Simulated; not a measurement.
**Ga2AsP: single-point calculation**

- system: Ga2AsP (4 atoms in the cell)
- method: DFT, r2SCAN, plane waves, PAW

The structure was built on a prototype by a generator; it need not be a known phase. The run did not end well. The geometry comes from this level: r2SCAN. Figures and captions count atoms from 1; the log counts them from 0 in places.

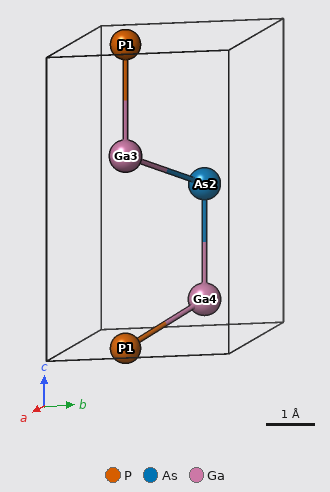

*The input geometry (ball-and-stick view of the cell of the calculation, seen slightly off an axis; atoms are numbered from 1 in the order of the input).*

Near neighbours in the crystal (not all of them lie inside the picture): P has 4 Ga at 2.37 to 2.39 Å; As has 4 Ga at 2.42 to 2.46 Å; Ga has 3 As at 2.42 Å and 1 P at 2.37 Å; Ga has 1 As at 2.46 Å and 3 P at 2.39 Å.

## Input
```yaml
crystal:
  lattice:
    - [3.9183897692, 0.0, 0.0]
    - [-1.9591948846, 3.3934250821, 0.0]
    - [0.0, 0.0, 6.4588142288]
  atoms:
    - { symbol: P, position: [0.6666666667, 0.3333333333, -0.0001326268] }
    - { symbol: As, position: [0.3333333333, 0.6666666667, 0.498840844] }
    - { symbol: Ga, position: [0.6666666667, 0.3333333333, 0.6329185599] }
    - { symbol: Ga, position: [0.3333333333, 0.6666666667, 0.1183732228] }
kpoints:
  mp_grid: { grid: [6, 6, 4] }
hamiltonian:
  xc: r2scan
scf:
  occupations: { method: fixed }
dielectric: {}
```

Command:
```bash
dft run input.yaml --threads 2 --pin off --max-ram 2211MiB --backend cpu --events-out ev --progress --plain --runs-dir out
```

## Output
```
Engine: dft, aarch64-unknown-linux-gnu
Pseudopotentials: kind: paw
Pseudopotential: P, paw, valence charge 5, recommended cutoff 500 eV (meta_gga), P.paw
Pseudopotential: As, paw, valence charge 15, recommended cutoff 500 eV (meta_gga), As.paw
Pseudopotential: Ga, paw, valence charge 13, recommended cutoff 500 eV (meta_gga), Ga.paw
Functional definition: r2SCAN
  parameter k0 = 0.174
  parameter k1 = 0.065
  parameter a1 = 4.9479
  exchange = r2scan_x(k0 = k0, k1 = k1, a1 = a1)
  correlation = r2scan_c
Crystal: 4 atoms, lattice volume = 85.881 Å³
Basis set: ecut = 500 eV, 2177 PW (Γ), exchange–correlation on 120×120×192 points (64 copies of the dense FFT grid, shifted against one another)
Bands: 28, of which v1, the nominal top of the filled ones, is band 23 counted from 1 (22 counted from 0)
Symmetry: 6 space group operations
k-points: 47 of 144 (irreducible under 2 space group operations, time reversal used)
Non-local potential: P, projectors of the file, l = 0: 2, l = 1: 2, l = 2: 2
Non-local potential: As, projectors of the file, l = 0: 2, l = 1: 2, l = 2: 3, l = 3: 1
Non-local potential: Ga, projectors of the file, l = 0: 2, l = 1: 2, l = 2: 3, l = 3: 1
PAW form: soft (Blöchl's): semilocal exchange-correlation on the pseudo side does not see the compensation charge
PAW frozen core: P, regenerated for the run's functional (the file was generated under x = pbe(κ = 0.804, μ = 0.2195149727645171), c = pbe(β = 0.06672455060314922))
PAW frozen core: As, regenerated for the run's functional (the file was generated under x = pbe(κ = 0.804, μ = 0.2195149727645171), c = pbe(β = 0.06672455060314922))
PAW frozen core: Ga, regenerated for the run's functional (the file was generated under x = pbe(κ = 0.804, μ = 0.2195149727645171), c = pbe(β = 0.06672455060314922))
PAW one-centre angular grid: P, 302 points (default); XC on 160 Gauss nodes
PAW one-centre angular grid: As, 590 points (default); XC on 160 Gauss nodes
PAW one-centre angular grid: Ga, 590 points (default); XC on 160 Gauss nodes
Initial density: superposition of atomic densities (neutral atoms: chi_scale 0, normalization atom), corrected by the library's trained network
Initial wavefunctions: pseudopotential atomic-orbital guess
Functional: x = r2scan, c = r2scan; τ floored in thin density (d = 2e-4 eV/Å³)
SCF iter   1: F=—  HF=-13206.126161 eV  |F-HF|=—  |Δ(HF+E_count)|=         —  Δρ=8.62e-3  dr2=3.55e-2  dr2_τ=1.15e-2  ethr=1.77e-3  ⟨swp⟩=5.1  Hψ=4872  notcnv=0  defer=139
preconditioner: auto → Resta (q_TF=auto, 2.459 Å⁻¹)  ε∞=3.5  [insulator: Δε(μ)=1.264 eV  Ē_g=15.065 eV  n_scr=22 (ndim 8)  ℏωp=24.0 eV  f_vac=0.049  ε∞_Penn≈3.5]
SCF iter   2: F=—  HF=-13206.143754 eV  |F-HF|=—  |Δ(HF+E_count)|=   1.76e-2  Δρ=2.22e-3  dr2=2.76e-3  dr2_τ=1.54e-4  ethr=7.72e-5  ⟨swp⟩=3.0  Hψ=2950  notcnv=0  defer=141
SCF iter   3: F=—  HF=-13206.143061 eV  |F-HF|=—  |Δ(HF+E_count)|=   6.93e-4  Δρ=1.94e-3  dr2=1.44e-3  dr2_τ=1.92e-5  ethr=6.01e-6  ⟨swp⟩=2.0  Hψ=2210  notcnv=0  defer=141
SCF iter   4: F=—  HF=-13206.143236 eV  |F-HF|=—  |Δ(HF+E_count)|=   1.76e-4  Δρ=3.95e-4  dr2=1.05e-4  dr2_τ=1.67e-6  ethr=3.13e-6  ⟨swp⟩=3.0  Hψ=2410  notcnv=0  defer=141
SCF iter   5: F=—  HF=-13206.143233 eV  |F-HF|=—  |Δ(HF+E_count)|=   3.68e-6  Δρ=9.55e-5  dr2=6.50e-6  dr2_τ=2.47e-7  ethr=2.29e-7  ⟨swp⟩=2.0  Hψ=2350  notcnv=0  defer=137
SCF iter   6: F=—  HF=-13206.143236 eV  |F-HF|=—  |Δ(HF+E_count)|=   2.95e-6  Δρ=3.90e-5  dr2=1.38e-6  dr2_τ=4.69e-8  ethr=1.41e-8  ⟨swp⟩=2.0  Hψ=2352  notcnv=0  defer=136
SCF iter   7: F=—  HF=-13206.143237 eV  |F-HF|=—  |Δ(HF+E_count)|=   1.01e-6  Δρ=6.52e-6  dr2=5.42e-8  dr2_τ=8.09e-10  ethr=3.00e-9  ⟨swp⟩=2.0  Hψ=1675  notcnv=0  defer=136
SCF iter   8: F=—  HF=-13206.143237 eV  |F-HF|=—  |Δ(HF+E_count)|=   3.93e-8  Δρ=2.40e-6  dr2=5.19e-9  dr2_τ=1.67e-10  ethr=1.18e-10  ⟨swp⟩=2.2  Hψ=2346  notcnv=0  defer=136
SCF iter   9: F=—  HF=-13206.143237 eV  |F-HF|=—  |Δ(HF+E_count)|=   1.92e-9  Δρ=1.30e-6  dr2=1.09e-9  dr2_τ=2.69e-11  ethr=1.13e-11  ⟨swp⟩=2.0  Hψ=2116  notcnv=0  defer=136
SCF iter  10: F=-13206.143237 eV  HF=-13206.143237 eV  |F-HF|=3.46e-11  |Δ(HF+E_count)|=  4.93e-10  Δρ=3.05e-7  dr2=8.25e-11  dr2_τ=9.94e-13  ethr=1.00e-12  ⟨swp⟩=8.5  Hψ=6121  notcnv=0
SCF 1 converged in 10 iterations: F = -13206.143237 eV  dr2 = 8.25e-11
  greatest PAW one-centre occupation: 0.999 electrons in one spin orbital (limit 2), on the As atom at site 1 (counted from 0), in its partial waves of l = 2
DFPT response loops at Γ: preconditioner auto → Resta (q_TF=auto, 2.459 Å⁻¹)  ε∞=6.9 (no band partly filled); β = 1.00, the filter's whole step (`scf.mixing.beta` (0.50) is not read by the response loops at its default; to damp them type it under 1.00, their step now; it binds the ground state too); Broyden in place of MSR1
── the response to a field inside a basis, on 14×14×8 k-points: an SCF that follows is theirs, and a resumed run solves both again ──
── the response to a field inside a basis, on 10×10×6 k-points: an SCF that follows is theirs, and a resumed run solves both again ──
Bands: 24, of which v1, the nominal top of the filled ones, is band 23 counted from 1 (22 counted from 0)
k-points: 165 of 600 (irreducible under 2 space group operations, time reversal used)
Initial density: handed on by an earlier stage of this run
Initial wavefunctions: pseudopotential atomic-orbital guess (no wavefunctions were taken with the density)
Eigensolver: Dense (165 Hₖ)
SCF iter   1: F=—  HF=-13206.139859 eV  |F-HF|=—  |Δ(HF+E_count)|=         —  Δρ=3.10e-4  dr2=8.90e-5  dr2_τ=1.88e-6  ethr=1.00e-1
preconditioner: auto → Resta (q_TF=auto, 2.459 Å⁻¹)  ε∞=4.3  [insulator: Δε(μ)=1.521 eV  Ē_g=13.282 eV  n_scr=22 (ndim 8)  ℏωp=24.0 eV  f_vac=0.049  ε∞_Penn≈4.3]
SCF iter   2: F=—  HF=-13206.139860 eV  |F-HF|=—  |Δ(HF+E_count)|=   5.74e-7  Δρ=1.90e-4  dr2=2.89e-5  dr2_τ=4.68e-7  ethr=1.93e-7
SCF iter   3: F=—  HF=-13206.139865 eV  |F-HF|=—  |Δ(HF+E_count)|=   5.64e-6  Δρ=6.27e-5  dr2=3.50e-6  dr2_τ=5.24e-8  ethr=6.29e-8
SCF iter   4: F=—  HF=-13206.139864 eV  |F-HF|=—  |Δ(HF+E_count)|=   1.21e-6  Δρ=1.80e-5  dr2=3.81e-7  dr2_τ=5.27e-9  ethr=7.60e-9
SCF iter   5: F=-13206.139864 eV  HF=-13206.139864 eV  |F-HF|=2.51e-8  |Δ(HF+E_count)|=   1.78e-7  Δρ=5.74e-6  dr2=2.57e-8  dr2_τ=4.44e-10  ethr=8.29e-10
SCF 1 converged in 5 iterations: F = -13206.139864 eV  dr2 = 2.57e-8
DFPT response loops at Γ: preconditioner auto → Resta (q_TF=auto, 2.459 Å⁻¹)  ε∞=6.3 (no band partly filled); β = 1.00, the filter's whole step (`scf.mixing.beta` (0.50) is not read by the response loops at its default; to damp them type it under 1.00, their step now; it binds the ground state too); Broyden in place of MSR1
Step cancelled. What follows is not a result of the run: it is the report of the run's own solve, on kpoints, which converged after 10 SCF iterations.
Free energy (F): -13206.143237 eV
Harris-Foulkes:  -13206.143237 eV  (|F-HF|=3.46e-11)
Internal energy: -13206.143237 eV  (E = F + TS)
E sigma→0 (E₀):  -13206.143237 eV
Fermi energy:    7.598300 eV
--- Per-component energies (eV) ---
  E_band       = -401.911000
  E_kinetic    = 403.909058
  E_local      = -6407.967497  (includes V_loc(G=0)·N_el)
  E_nonlocal   = 217.653034
  E_hartree    = 3139.355581
  E_xc         = -257.461944
  E_vxc        = -268.536771  (∫ρ·V_xc dr)
  E_paw        = -6432.120833  (= ΣΔE_a)
  E_vpaw       = -639.180310  (= ΣTr[D̂ρ^β])
  E_aug_tail   = -0.000082  (compensation charges beyond the density's cutoff)
  E_vtau       = 13.500523  (kinetic-family band-sum trace: ∫τ·v_τ [+ j·A + Jᵃ·Aᵃ] dr)
  E_ewald      = -3866.656164
  E_core_change = -2.854390  (= ΣΔE_core)
  E_smearing   = -0.000000  (= −TS)
  E_closure    = -0.000000  (closes the sum)
  Σ components = -13206.143237   (vs F -13206.143237, Δ=0.00e0)
--- Band table (eV; the first three rows and the last of 47) ---
  k-point 0: bands = ["-28.1502", "-28.1440", "-28.1440", "-28.1302", "-28.1302", "-7.8435", "-7.7736", "-7.7736", "-7.6914", "-7.6914", "-7.6642", "-7.6147", "-7.6147", "-7.5291", "-7.5291", "-5.6930", "-3.6953", "0.5785", "6.1394", "6.1394", "7.3094", "7.5983", "7.5983", "8.8749", "9.1921", "11.3336", "11.3336", "11.8096"]
  k-point 1: bands = ["-28.1502", "-28.1440", "-28.1440", "-28.1302", "-28.1302", "-7.8389", "-7.7735", "-7.7735", "-7.6917", "-7.6917", "-7.6718", "-7.6144", "-7.6144", "-7.5292", "-7.5292", "-5.4966", "-4.1428", "1.4087", "5.5768", "6.2660", "6.2660", "7.3813", "7.3813", "9.0732", "10.2146", "11.5529", "11.5529", "11.9960"]
  k-point 2: bands = ["-28.1502", "-28.1440", "-28.1440", "-28.1302", "-28.1302", "-7.8339", "-7.7735", "-7.7735", "-7.6921", "-7.6921", "-7.6796", "-7.6141", "-7.6141", "-7.5293", "-7.5293", "-5.0468", "-4.7977", "3.1541", "3.4288", "6.4595", "6.4595", "7.1035", "7.1035", "9.4366", "9.9577", "11.9396", "11.9396", "12.4505"]
  k-point 46: bands = ["-28.1491", "-28.1444", "-28.1436", "-28.1300", "-28.1289", "-7.8656", "-7.8064", "-7.7489", "-7.7041", "-7.6851", "-7.6785", "-7.6025", "-7.5869", "-7.5427", "-7.5264", "-3.7121", "-2.9237", "0.5989", "1.5205", "3.6459", "4.2916", "5.0104", "5.6731", "10.1393", "11.1732", "11.5888", "12.2208", "13.1824"]
End of that report.
Error: SIGTERM received: cancelled by the caller after 114 completed visits to k-points in the stopped stage of the field's basis
```

## What the run reported

| quantity | value |
| --- | --- |
| outcome | stopped at the time limit |
| space group (tolerance 0.01 Å) | P3m1 (156) |
| hardware | 2 threads of Arm Neoverse N1, 24 GiB of memory available, shared host |
| wall time | 7.2 min (CPU time 14 min) |
| peak memory | 1.7 GiB |

## Diagnosis

The run was cut off by its time limit, so the output is incomplete.
